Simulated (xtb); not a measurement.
# Frequency calculation, with input and output: CBr3Cl

- system: CBr3Cl
- method: GFN1-xTB (xtb 6.7.1 later snapshot)

The geometry was optimised with GFN1-xTB.

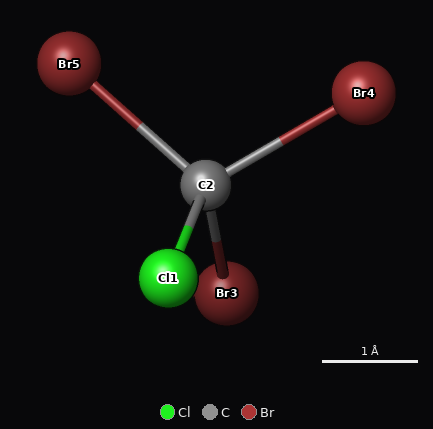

Figure 1. The structure as given in the input (ball-and-stick view, seen at a tilt; atoms are numbered from 1 in the order of the input).

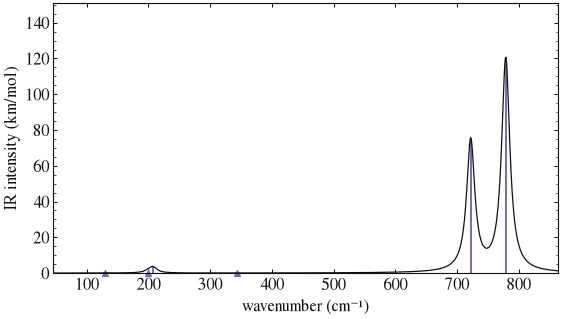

Figure 2. Harmonic infrared spectrum, unscaled: sticks (degenerate modes added up, dark ones marked on the axis) with a Lorentzian envelope of 16 cm⁻¹ full width, scaled to the tallest stick. 9 modes from 130 to 779 cm⁻¹, none imaginary. The strongest line is at 779 cm⁻¹ (121 km/mol). All modes, in cm⁻¹ (km/mol): 130 (0.0), 130 (0.0), 200 (0.8), 207 (1.7), 207 (1.7), 343 (0.1), 722 (37), 722 (37), 779 (121).

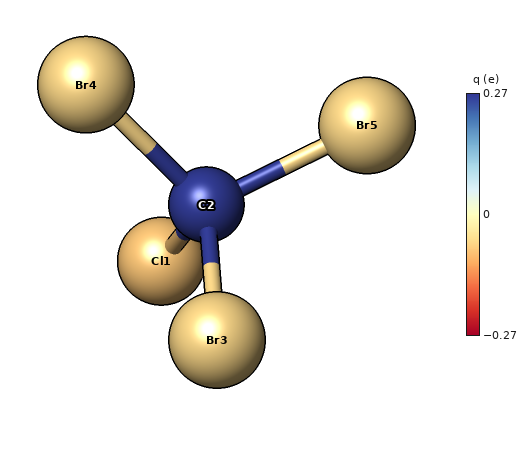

Figure 3. Mulliken charges, as the colour of each atom (ball-and-stick view, seen at an oblique angle; atoms are numbered from 1 in the order of the input). By element: Cl −0.08, C +0.26 and Br −0.06 e.

These pictures come from the run below.

Input file (mol.xyz)
```
5
CBr3Cl
Cl     0.50150    -0.95970     1.42099
C      0.01249    -0.02390     0.03538
Br    -1.51411     1.09737     0.50814
Br    -0.49224    -1.22338    -1.41986
Br     1.49235     1.10961    -0.54464
```

File detailed.inp
```
$hess
   sccacc=1
$end
```

Command:
```bash
xtb mol.xyz --hess --gfn 1 --uhf 0 --input detailed.inp --parallel 1 | tee out.txt
```

Output
```
* xtb version 6.7.1
   ID    Z sym.   atoms
    1   17 Cl     1
    2    6 C      2
    3   35 Br     3-5

           -------------------------------------------------
          |                Calculation Setup                |
           -------------------------------------------------

          program call               : xtb mol.xyz --hess --gfn 1 --uhf 0 --input detailed.inp --parallel 1
          coordinate file            : mol.xyz
          omp threads                :                     1

           -------------------------------------------------
          |                 G F N 1 - x T B                 |
           -------------------------------------------------

      * Hamiltonian:
        H0-scaling (s, p, d)           1.850000    2.250000    2.000000
        zeta-weighting                 0.000000
      * Dispersion:
        s8                             2.400000
        a1                             0.630000
        a2                             5.000000
        s9                             0.000000
      * Repulsion:
        kExp                           1.500000
        rExp                           1.000000
      * Coulomb:
        alpha                          2.000000
        third order                    atomic
        anisotropic                    false
      * Halogen bond correction:
        rad-scale                      1.300000
        damping                        0.440000

          ...................................................
          :                      SETUP                      :
          :.................................................:
          :  # basis functions                  44          :
          :  # atomic orbitals                  40          :
          :  # shells                           14          :
          :  # electrons                        32          :
          :  # halogen bonds                     0          :
          :  max. iterations                   250          :
          :  Hamiltonian                  GFN1-xTB          :
          :  restarted?                      false          :
          :  GBSA solvation                  false          :
          :  PC potential                    false          :
          :  electronic temp.          300.0000000     K    :
          :  accuracy                    1.0000000          :
          :  -> integral cutoff          0.2500000E+02      :
          :  -> integral neglect         0.1000000E-07      :
          :  -> SCF convergence          0.1000000E-05 Eh   :
          :  -> wf. convergence          0.2000000E-04 e    :
          :  Broyden damping             0.4000000          :
          :  net charge                          0          :
          :  unpaired electrons                  0          :
          ...................................................

 iter      E             dE          RMSdq      gap      omega  full diag
   1    -17.8539125 -0.178539E+02  0.533E+00    4.49       0.0  T
   2    -17.9171658 -0.632533E-01  0.534E+00    3.52       1.0  T
   3    -18.0081040 -0.909382E-01  0.226E+00    3.96       1.0  T
   4    -18.0067745  0.132956E-02  0.465E-01    3.91       1.0  T
   5    -18.0081072 -0.133271E-02  0.207E-02    3.96       2.2  T
   6    -18.0081102 -0.296240E-05  0.182E-03    3.96      24.5  T
   7    -18.0081102 -0.336572E-08  0.167E-03    3.96      26.8  T
   8    -18.0081102 -0.130466E-07  0.328E-05    3.96    1363.4  T
   9    -18.0081102 -0.563460E-11  0.954E-06    3.96    4685.4  T

   *** convergence criteria satisfied after 9 iterations ***

         #    Occupation            Energy/Eh            Energy/eV
      -------------------------------------------------------------
         1        2.0000           -0.9372732             -25.5045
       ...           ...                  ...                  ...
        10        2.0000           -0.4820649             -13.1177
        11        2.0000           -0.4587494             -12.4832
        12        2.0000           -0.4579798             -12.4623
        13        2.0000           -0.4579791             -12.4622
        14        2.0000           -0.4496857             -12.2366
        15        2.0000           -0.4496848             -12.2365
        16        2.0000           -0.4467957             -12.1579 (HOMO)
        17                         -0.3012902              -8.1985 (LUMO)
        18                         -0.2604649              -7.0876
        19                         -0.2604635              -7.0876
        20                         -0.2136559              -5.8139
        21                         -0.1303240              -3.5463
       ...                                ...                  ...
        40                          0.2978060               8.1037
      -------------------------------------------------------------
                  HL-Gap            0.1455055 Eh            3.9594 eV
             Fermi-level           -0.3740430 Eh          -10.1782 eV

 SCC (total)                   0 d,  0 h,  0 min,  0.006 sec
 SCC setup                      ...        0 min,  0.000 sec (  1.188%)
 Dispersion                     ...        0 min,  0.000 sec (  0.378%)
 classical contributions        ...        0 min,  0.000 sec (  0.072%)
 integral evaluation            ...        0 min,  0.002 sec ( 24.851%)
 iterations                     ...        0 min,  0.002 sec ( 36.014%)
 molecular gradient             ...        0 min,  0.002 sec ( 35.390%)
 printout                       ...        0 min,  0.000 sec (  1.949%)

         :::::::::::::::::::::::::::::::::::::::::::::::::::::
         ::                     SUMMARY                     ::
         :::::::::::::::::::::::::::::::::::::::::::::::::::::
         :: total energy             -17.980911541133 Eh    ::
         :: gradient norm              0.000003747117 Eh/a0 ::
         :: HOMO-LUMO gap              3.959407149852 eV    ::
         ::.................................................::
         :: SCC energy               -18.008110169442 Eh    ::
         :: -> electrostatic           0.010518005185 Eh    ::
         :: repulsion energy           0.030414670170 Eh    ::
         :: dispersion energy         -0.003216041861 Eh    ::
         :: halogen bond corr.         0.000000000000 Eh    ::
         :: add. restraining           0.000000000000 Eh    ::
         :: total charge              -0.000000000000 e     ::
         :::::::::::::::::::::::::::::::::::::::::::::::::::::

           -------------------------------------------------
          |                Numerical Hessian                |
           -------------------------------------------------
step length          :   0.00500
SCC accuracy         :   1.00000
Hessian scale factor :   1.00000
frozen atoms in %    :   0.00000    0
RMS gradient         :   0.00000
estimated CPU  time      0.00 min

writing file <hessian>, containing the non-mass-weighted Hessian matrix in atomic units (Eₕ/Bohr²).

 projected vibrational frequencies (cm⁻¹)
eigval :       -0.00    -0.00     0.00     0.00     0.00     0.00
eigval :      129.86   129.86   199.99   207.10   207.10   342.70
eigval :      722.23   722.24   779.02
           -------------------------------------------------
          |                Property Printout                |
           -------------------------------------------------

    * Orbital Energies and Occupations

         #    Occupation            Energy/Eh            Energy/eV
      -------------------------------------------------------------
         1        2.0000           -0.9372732             -25.5045
       ...           ...                  ...                  ...
         4        2.0000           -0.7406927             -20.1553
         5        2.0000           -0.6393212             -17.3968
         6        2.0000           -0.5613991             -15.2764
         7        2.0000           -0.5566661             -15.1477
         8        2.0000           -0.5566655             -15.1476
         9        2.0000           -0.4820653             -13.1177
        10        2.0000           -0.4820649             -13.1177
        11        2.0000           -0.4587495             -12.4832
        12        2.0000           -0.4579798             -12.4623
        13        2.0000           -0.4579791             -12.4622
        14        2.0000           -0.4496857             -12.2366
        15        2.0000           -0.4496848             -12.2365
        16        2.0000           -0.4467957             -12.1579 (HOMO)
        17                         -0.3012902              -8.1985 (LUMO)
        18                         -0.2604649              -7.0876
        19                         -0.2604634              -7.0876
        20                         -0.2136559              -5.8139
        21                         -0.1303240              -3.5463
        22                         -0.1271423              -3.4597
        23                         -0.1271421              -3.4597
        24                         -0.1188573              -3.2343
        25                         -0.1188566              -3.2343
        26                         -0.1006521              -2.7389
        27                         -0.0972817              -2.6472
       ...                                ...                  ...
        40                          0.2978060               8.1037
      -------------------------------------------------------------
                  HL-Gap            0.1455056 Eh            3.9594 eV
             Fermi-level           -0.3740430 Eh          -10.1782 eV

  Mulliken/CM5 charges         n(s)   n(p)   n(d)
     1     -0.07926 -0.08384   1.948  5.138 -0.007
     2      0.26165  0.22461   1.179  2.559  0.000
     3     -0.06080 -0.04692   1.957  5.090  0.014
     4     -0.06080 -0.04692   1.957  5.090  0.014
     5     -0.06080 -0.04692   1.957  5.090  0.014

Wiberg/Mayer (AO) data.
largest (>0.10) Wiberg bond orders for each atom

 ---------------------------------------------------------------------------
     #   Z sym  total        # sym  WBO       # sym  WBO       # sym  WBO
 ---------------------------------------------------------------------------
     1  17      1.141 --     2      1.005
     2   6      3.897 --     1      1.005     4      0.964     5      0.964
                             3      0.964
     3  35      1.116 --     2      0.964
     4  35      1.116 --     2      0.964
     5  35      1.116 --     2      0.964
 ---------------------------------------------------------------------------

Topologies differ in total number of bonds
Writing topology from bond orders to xtbtopo.mol

 dipole moment from electron density (au)
     X       Y       Z
   0.0318  -0.0608   0.0901  total (Debye):    0.288

           -------------------------------------------------
          |               Frequency Printout                |
           -------------------------------------------------
 projected vibrational frequencies (cm⁻¹)
eigval :       -0.00    -0.00     0.00     0.00     0.00     0.00
eigval :      129.86   129.86   199.99   207.10   207.10   342.70
eigval :      722.23   722.24   779.02
 reduced masses (amu)
    1:     60.12    2:     69.76    3:     60.37    4:     64.18    5:     62.49    6:     52.16
    7:     62.19    8:     62.19    9:     47.25   10:     49.24   11:     49.24   12:     41.04
   13:     12.75   14:     12.75   15:     13.59
 IR intensities (km·mol⁻¹)
    1:      0.00    2:      0.00    3:      0.00    4:      0.00    5:      0.00    6:      0.00
    7:      0.04    8:      0.04    9:      0.76   10:      1.66   11:      1.66   12:      0.09
   13:     37.09   14:     37.09   15:    120.68
 Raman intensities (Ä⁴*amu⁻¹)
    1:      0.00    2:      0.00    3:      0.00    4:      0.00    5:      0.00    6:      0.00
    7:      0.00    8:      0.00    9:      0.00   10:      0.00   11:      0.00   12:      0.00
Refinement of some symmetry elements was terminated before convergence was reached.
Some symmetry elements may remain unidentified.
Molecule has the following symmetry elements: (C3) 3*(sigma)
It seems to be the C3v point group
   13:      0.00   14:      0.00   15:      0.00
 output can be read by thermo (or use thermo option).
 writing <g98.out> molden fake output.
 recommended (thermochemical) frequency scaling factor: 1.0
           -------------------------------------------------
          |             Thermodynamic Functions             |
           -------------------------------------------------

c3v symmetry found (for desy threshold:  0.10E+00) used in thermo

          ...................................................
          :                      SETUP                      :
          :.................................................:
          :  # frequencies                           9      :
          :  # imaginary freq.                       0      :
          :  linear?                             false      :
          :  only rotor calc.                    false      :
          :  symmetry                              c3v      :
          :  rotational number                       3      :
          :  scaling factor                  1.0000000      :
          :  rotor cutoff                   50.0000000 cm⁻¹ :
          :  imag. cutoff                  -20.0000000 cm⁻¹ :
          :.................................................:

    mode    ω/cm⁻¹     T·S(HO)/kcal·mol⁻¹    T·S(FR)/kcal·mol⁻¹   T·S(vib)
   ------------------------------------------------------------------------
       1    129.86    -0.87897 ( 97.85%)    -0.77375 (  2.15%)    -0.87671
       2    129.86    -0.87897 ( 97.85%)    -0.77374 (  2.15%)    -0.87670
       3    199.99    -0.63602 ( 99.61%)    -0.64585 (  0.39%)    -0.63606
       4    207.10    -0.61690 ( 99.66%)    -0.63550 (  0.34%)    -0.61696
       5    207.10    -0.61689 ( 99.66%)    -0.63550 (  0.34%)    -0.61695
   ------------------------------------------------------------------------

   temp. (K)  partition function   enthalpy   heat capacity  entropy
                                   cal/mol     cal/K/mol   cal/K/mol   J/K/mol
 298.15  VIB   25.1                 2309.465     13.148     14.139
         ROT  0.424E+06              888.727      2.981     28.728
         INT  0.106E+08             3198.193     16.128     42.867
         TR   0.149E+27             1481.212      4.968     42.863
         TOT                        4679.4049    21.0964    85.7300   358.6942

       T/K    H(0)-H(T)+PV         H(T)/Eh          T*S/Eh         G(T)/Eh
   ------------------------------------------------------------------------
    298.15    0.745711E-02    0.152942E-01    0.407331E-01   -0.254388E-01
   ------------------------------------------------------------------------

         :::::::::::::::::::::::::::::::::::::::::::::::::::::
         ::                  THERMODYNAMIC                  ::
         :::::::::::::::::::::::::::::::::::::::::::::::::::::
         :: total free energy         -18.006350387171 Eh   ::
         ::.................................................::
         :: total energy              -17.980911541134 Eh   ::
         :: zero point energy           0.007837122212 Eh   ::
         :: G(RRHO) w/o ZPVE           -0.033275968249 Eh   ::
         :: G(RRHO) contrib.           -0.025438846037 Eh   ::
         :::::::::::::::::::::::::::::::::::::::::::::::::::::

           -------------------------------------------------
          | TOTAL ENERGY              -17.980911541134 Eh   |
          | TOTAL ENTHALPY            -17.965617312507 Eh   |
          | TOTAL FREE ENERGY         -18.006350387171 Eh   |
          | GRADIENT NORM               0.000003747757 Eh/α |
          | HOMO-LUMO GAP               3.959408068430 eV   |
           -------------------------------------------------

------------------------------------------------------------------------
------------------------------------------------------------------------
 total:
 *  cpu-time:     0 d,  0 h,  0 min,  0.160 sec
 * ratio c/w:     1.000 speedup
 SCF:
 *  cpu-time:     0 d,  0 h,  0 min,  0.006 sec
 * ratio c/w:     0.998 speedup
 analytical hessian:
 *  cpu-time:     0 d,  0 h,  0 min,  0.149 sec
 * ratio c/w:     1.000 speedup
```

Standard error
```
normal termination of xtb
```

Results in brief

| quantity | value |
| --- | --- |
| outcome | converged |
| electrons treated | 32 |
| total energy | −17.980912 hartree |
| dispersion energy | −0.003216 hartree |
| basis functions | 44 |
| HOMO | −12.16 eV |
| LUMO | −8.20 eV |
| zero-point energy | 0.007837 hartree |
| dipole moment | 0.29 D |
| wavenumbers, lowest and highest | 130 and 779 cm⁻¹ |
| hardware | 1 thread of Arm Neoverse V2, 24 GiB of memory available, shared host |
| peak memory | 0.074 GiB |

Remarks

Settings chosen away from the usual ones: method = gfn1-xtb; task = frequencies; x = {"hess_scc_accuracy": 1}; geo = {"prev": "A"}.
